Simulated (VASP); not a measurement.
**Workfunction calculation of Si6F (part 1 of 2)**

Si6F (slab, 14 atoms in the cell), computed with Kohn-Sham DFT of a periodic cell, LDA, VASP PAW LDA potentials, recommended, no spin polarisation (VASP 6.6.1).

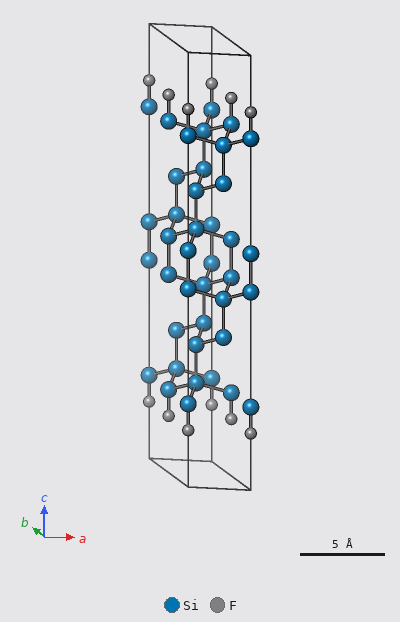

*The structure (ball-and-stick view of the 1 × 2 repeat of the cell, with the vacuum cut short, seen slightly off an axis).*

### Key numbers

- outcome: converged
- electrons treated: 62
- free energy: −82.7965 eV
- Fermi energy of the self-consistent step: 0.658 eV
- gap on the k-point mesh: 0.66 eV
- largest force (length of the vector): 0.655 eV/Å
- hardware: 1 thread of Intel Xeon (Granite Rapids), 160 GiB of memory available, shared host
- wall time: 2 min
- peak memory: 0.35 GiB

### INCAR
```
SYSTEM = Si6F
PREC = Accurate
ENCUT = 400
EDIFF = 1E-6
ISMEAR = 0
SIGMA = 0.02
LREAL = .False.
LASPH = .True.
NELM = 100
ALGO = Fast
ISIF = 2
LWAVE = .False.
LCHARG = .True.
LELF = .True.
LVHAR = .True.
LVACPOTAV = .True.
```

### KPOINTS
```
Automatic mesh
0
Gamma
  8 8 1
  0 0 0
```

### POSCAR
```
Si6F
1.0
    3.8400000000      0.0000000000      0.0000000000
   -1.9200000000      3.3255380000      0.0000000000
    0.0000000000      0.0000000000     33.6840000000
Si F
12 2
Direct
    0.0000000000      0.0000000000      0.2543370000
    0.3333330000      0.6666670000      0.2770610000
    0.3333330000      0.6666670000      0.3473470000
    0.6666670000      0.3333340000      0.3710080000
    0.6666670000      0.3333340000      0.4412170000
    0.0000000000      0.0000000000      0.4648900000
    1.0000000000      0.0000000000      0.5351100000
    0.3333330000      0.6666670000      0.5587820000
    0.3333330000      0.6666670000      0.6289920000
    0.6666670000      0.3333340000      0.6526530000
    0.6666670000      0.3333340000      0.7229390000
    1.0000000000      1.0000000000      0.7456630000
    0.0000000000      0.0000000000      0.7939310000
    0.0000001000      1.0000000000      0.2060690000
```

Launch command:
```bash
cat potpaw_LDA.64/Si/POTCAR potpaw_LDA.64/F/POTCAR > POTCAR
mpirun -np 1 vasp_std > vasp.out
```

### OSZICAR
```
N       E                     dE             d eps       ncg     rms          rms(c)
DAV:   1     0.308508959903E+03    0.30851E+03   -0.20946E+04   788   0.103E+03
DAV:   2    -0.449030259223E+02   -0.35341E+03   -0.34083E+03  1006   0.225E+02
DAV:   3    -0.840169117875E+02   -0.39114E+02   -0.38638E+02   926   0.792E+01
DAV:   4    -0.853415396959E+02   -0.13246E+01   -0.13189E+01  1048   0.158E+01
DAV:   5    -0.853846760652E+02   -0.43136E-01   -0.43118E-01  1133   0.271E+00    0.146E+01
RMM:   6    -0.832774293782E+02    0.21072E+01   -0.57033E+00   889   0.929E+00    0.832E+00
RMM:   7    -0.828230141975E+02    0.45442E+00   -0.13971E+00   902   0.393E+00    0.291E+00
RMM:   8    -0.827891931163E+02    0.33821E-01   -0.33866E-01   941   0.220E+00    0.424E-01
RMM:   9    -0.827941888717E+02   -0.49958E-02   -0.68647E-02  1045   0.109E+00    0.238E-01
RMM:  10    -0.827959952148E+02   -0.18063E-02   -0.16696E-02  1166   0.489E-01    0.162E-01
RMM:  11    -0.827963093068E+02   -0.31409E-03   -0.15399E-03  1052   0.169E-01    0.663E-02
RMM:  12    -0.827964098002E+02   -0.10049E-03   -0.36523E-04  1094   0.787E-02    0.194E-02
RMM:  13    -0.827964169826E+02   -0.71824E-05   -0.12504E-04  1061   0.425E-02    0.278E-02
RMM:  14    -0.827964581807E+02   -0.41198E-04   -0.22943E-05   978   0.201E-02    0.122E-02
RMM:  15    -0.827964497115E+02    0.84692E-05   -0.13042E-05   895   0.165E-02    0.837E-03
RMM:  16    -0.827964559529E+02   -0.62414E-05   -0.19542E-06   669   0.684E-03    0.653E-03
RMM:  17    -0.827964676076E+02   -0.11655E-04   -0.23476E-06   695   0.682E-03    0.245E-03
RMM:  18    -0.827964695774E+02   -0.19698E-05   -0.61903E-07   611   0.323E-03    0.132E-03
RMM:  19    -0.827964710555E+02   -0.14781E-05   -0.35528E-07   573   0.275E-03    0.143E-03
RMM:  20    -0.827964717053E+02   -0.64980E-06   -0.12518E-07   515   0.177E-03
   1 F= -.82796472E+02 E0= -.82796472E+02  d E =-.180775E-22
```

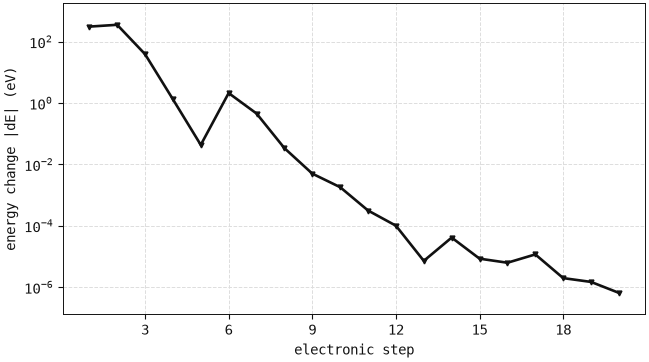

*Convergence of the self-consistent field: energy change |dE| against the electronic step.*

It takes 20 electronic steps. The density is held fixed in the first few steps, and dE rises again when its update begins.

### Parts of OUTCAR
```
SYSTEM = Si6F
   PREC = Accurate
   ENCUT = 400
   EDIFF = 1E-6
   ISMEAR = 0
   LREAL = .False.
   LASPH = .True.
   NELM = 100
   ISIF = 2

 ion  position               nearest neighbor table
   1  0.000  0.000  0.254-  14 1.63   2 2.35   2 2.35   2 2.35
   2  0.333  0.667  0.277-   1 2.35   1 2.35   1 2.35   3 2.37
   3  0.333  0.667  0.347-   4 2.36   4 2.36   4 2.36   2 2.37
   4  0.667  0.333  0.371-   3 2.36   3 2.36   3 2.36   5 2.36
   5  0.667  0.333  0.441-   6 2.36   6 2.36   6 2.36   4 2.36
   6  0.000  0.000  0.465-   5 2.36   5 2.36   5 2.36   7 2.37
   7  0.000  0.000  0.535-   8 2.36   8 2.36   8 2.36   6 2.37
   8  0.333  0.667  0.559-   7 2.36   7 2.36   7 2.36   9 2.36
   9  0.333  0.667  0.629-  10 2.36  10 2.36  10 2.36   8 2.36
  10  0.667  0.333  0.653-   9 2.36   9 2.36   9 2.36  11 2.37
  11  0.667  0.333  0.723-  12 2.35  12 2.35  12 2.35  10 2.37
  12  0.000  0.000  0.746-  13 1.63  11 2.35  11 2.35  11 2.35
  13  0.000  0.000  0.794-  12 1.63
  14  0.000  0.000  0.206-   1 1.63

  LATTYP: Found a hexagonal cell.
 ALAT       =     3.8400000000
 C/A-ratio  =     8.7718750000

  Lattice vectors:

 A1 = (   3.8400000000,   0.0000000000,   0.0000000000)
 A2 = (  -1.9200000000,   3.3255380000,   0.0000000000)
 A3 = (   0.0000000000,   0.0000000000,  33.6840000000)

Analysis of symmetry for initial positions (statically):
=====================================================================
 Subroutine PRICEL returns:
 Original cell was already a primitive cell.

 Routine SETGRP: Setting up the symmetry group for a
 hexagonal supercell.

 Subroutine GETGRP returns: Found 12 space group operations
 (whereof 12 operations were pure point group operations)
 out of a pool of 24 trial point group operations.

The static configuration has the point symmetry D_3d.

Analysis of symmetry for dynamics (positions and initial velocities):
=====================================================================
 Subroutine PRICEL returns:
 Original cell was already a primitive cell.

 Routine SETGRP: Setting up the symmetry group for a
 hexagonal supercell.

 Subroutine GETGRP returns: Found 12 space group operations
 (whereof 12 operations were pure point group operations)
 out of a pool of 24 trial point group operations.

The dynamic configuration has the point symmetry D_3d.

 Subroutine INISYM returns: Found 12 space group operations
 (whereof 12 operations are pure point group operations),
 and found     1 'primitive' translations

----------------------------------------------------------------------------------------

                                     Primitive cell

  volume of cell :     430.1469

  direct lattice vectors                    reciprocal lattice vectors
     3.840000000  0.000000000  0.000000000     0.260416667  0.150351612  0.000000000
    -1.920000000  3.325538000  0.000000000     0.000000000  0.300703225  0.000000000
     0.000000000  0.000000000 33.684000000     0.000000000  0.000000000  0.029687686

  length of vectors
     3.840000000  3.840000389 33.684000000     0.300703255  0.300703225  0.029687686

  position of ions in fractional coordinates (direct lattice)
     0.000000000  0.000000000  0.254337000
     0.333333000  0.666667000  0.277061000
     0.333333000  0.666667000  0.347347000
     0.666667000  0.333334000  0.371008000
     0.666667000  0.333334000  0.441217000
     0.000000000  0.000000000  0.464890000
     0.000000000  0.000000000  0.535110000
     0.333333000  0.666667000  0.558782000
     0.333333000  0.666667000  0.628992000
     0.666667000  0.333334000  0.652653000
     0.666667000  0.333334000  0.722939000
     0.000000000  0.000000000  0.745663000
     0.000000000  0.000000000  0.793931000
     0.000000100  0.000000000  0.206069000

  ion indices of the primitive-cell ions
   primitive index   ion index
                 1           1
                 2           2
                 3           3
                 4           4
                 5           5
                 6           6
                 7           7
                 8           8
                 9           9
                10          10
                11          11
                12          12
                13          13
                14          14

----------------------------------------------------------------------------------------

 KPOINTS: Automatic mesh

Automatic generation of k-mesh.
 Grid dimensions read from file:
 generate k-points for:    8    8    1

 Generating k-lattice:

  Cartesian coordinates                     Fractional coordinates (reciprocal lattice)
     0.032552083  0.018793952  0.000000000     0.125000000  0.000000000  0.000000000
     0.000000000  0.037587903  0.000000000     0.000000000  0.125000000  0.000000000
     0.000000000  0.000000000  0.029687686     0.000000000  0.000000000  1.000000000

  Length of vectors
     0.037587907  0.037587903  0.029687686

  Shift w.r.t. Gamma in fractional coordinates (k-lattice)
     0.000000000  0.000000000  0.000000000

 Subroutine IBZKPT returns following result:
 ===========================================

 Found     10 irreducible k-points:

 Following reciprocal coordinates:
            Coordinates               Weight
  0.000000  0.000000  0.000000      1.000000
  0.125000 -0.000000  0.000000      6.000000
  0.250000 -0.000000  0.000000      6.000000
  0.375000  0.000000  0.000000      6.000000
  0.500000 -0.000000  0.000000      3.000000
  0.125000  0.125000  0.000000      6.000000
  0.250000  0.125000  0.000000     12.000000
  0.375000  0.125000  0.000000     12.000000
  0.250000  0.250000  0.000000      6.000000
  0.375000  0.250000  0.000000      6.000000
   k-points           NKPTS =     10   k-points in BZ     NKDIM =     10   number of bands    NBANDS=     39
   number of dos      NEDOS =    301   number of ions     NIONS =     14
   total plane-waves  NPLWV = 175616
   dimension x,y,z NGX =    28 NGY =   28 NGZ =  224
   dimension x,y,z NGXF=    56 NGYF=   56 NGZF=  448
   ions per type =              12   2
   NGX,Y,Z   is equivalent  to a cutoff of  12.12, 12.12, 11.06 a.u.
   NGXF,Y,Z  is equivalent  to a cutoff of  24.24, 24.24, 22.11 a.u.
 SYSTEM =  Si6F
   PREC   = accura    normal or accurate (medium, high low for compatibility)
   ISTART =      0    job   : 0-new  1-cont  2-samecut
   ICHARG =      2    charge: 1-file 2-atom 10-const
   ISPIN  =      1    spin polarized calculation?
   LNONCOLLINEAR =      F non collinear calculations
   LSORBIT =      F    spin-orbit coupling
   LASPH  =      T    aspherical Exc in radial PAW
   ENCUT  =  400.0 eV  29.40 Ry    5.42 a.u.   6.26  6.26 54.93*2*pi/ulx,y,z
   NELM   =    100;   NELMIN=  2; NELMDL= -5     # of ELM steps
   EDIFF  = 0.1E-05   stopping-criterion for ELM
   LREAL  =      F    real-space projection
   EDIFFG = 0.1E-04   stopping-criterion for IOM
   NSW    =      0    number of steps for IOM
   IBRION =     -1    ionic relax: 0-MD 1-quasi-New 2-CG
   NFREE  =      0    steps in history (QN), initial steepest desc. (CG)
   ISIF   =      2    stress and relaxation
   ISYM   =      2    0-nonsym 1-usesym 2-fastsym
   POTIM  = 0.5000    time-step for ionic-motion
   TEBEG  =    0.0;   TEEND  =   0.0 temperature during run
   PSTRESS=    0.0 pullay stress
   NELECT =      62.0000    total number of electrons
   NUPDOWN=      -1.0000    fix difference up-down
   EMIN   =  10.00;   EMAX   =-10.00  energy-range for DOS
   EFERMI =   0.00;   METHOD = LEGACY
   ISMEAR =     0;   SIGMA  =   0.02  broadening in eV -4-tet -1-fermi 0-gaus
   EFERMI_NEDOS =   21; number of points for ismear=-14 and -15
   IALGO  =     68    algorithm
   IMIX   =      4    mixing-type and parameters
     AMIX     =   0.40;   BMIX     =  1.00
     AMIX_MAG =   1.60;   BMIX_MAG =  1.00
  volume/ion in A,a.u.               =      30.72       207.34
  Fermi-wavevector in a.u.,A,eV,Ry     =   0.858354  1.622054 10.024387  0.736772
  Thomas-Fermi vector in A             =   1.975546
   LORBIT       =      0    0 simple, 1 ext, 2 COOP (PROOUT), +10 PAW based schemes
   GGA     = CA    functional components
   LHFCALC =     F    Hartree Fock is set to
   AEXX    =    0.0000 exact exchange contribution
   IVDW    =     0    specifies the selected vdW correction
   LEPSILON=     F    determine dielectric tensor
   LRPA    =     F    only Hartree local field effects (RPA)
 non-spin polarized calculation
 RMM-DIIS sequential band-by-band and
 Gauss-broadening in eV      SIGMA  =   0.02
  energy-cutoff  :      400.00
  volume of cell :      430.15
 maximum number of plane-waves:      7873
 NGX is ok and might be reduce to    28
   NGX = 13   NGY = 13   NGZ =109

 number of electron      62.0000009 magnetization

 Free energy of the ion-electron system (eV)
  ---------------------------------------------------
  ext. energy  EPLUGINS =         0.00000000
  ---------------------------------------------------
  free energy    TOTEN  =       -82.79647171 eV

  energy without entropy =      -82.79647171  energy(sigma->0) =      -82.79647171

 E-fermi :   0.6582     XC(G=0):  -6.1815     alpha+bet : -7.0526

 val. band max:        0.5249427603   @ k =   0.0000   0.0000   0.0000
 cond. band min:       1.1882407018   @ k =   0.5000  -0.0000   0.0000
 fundamental gap:      0.6632979415
 Fermi energy:         0.6582344294
```
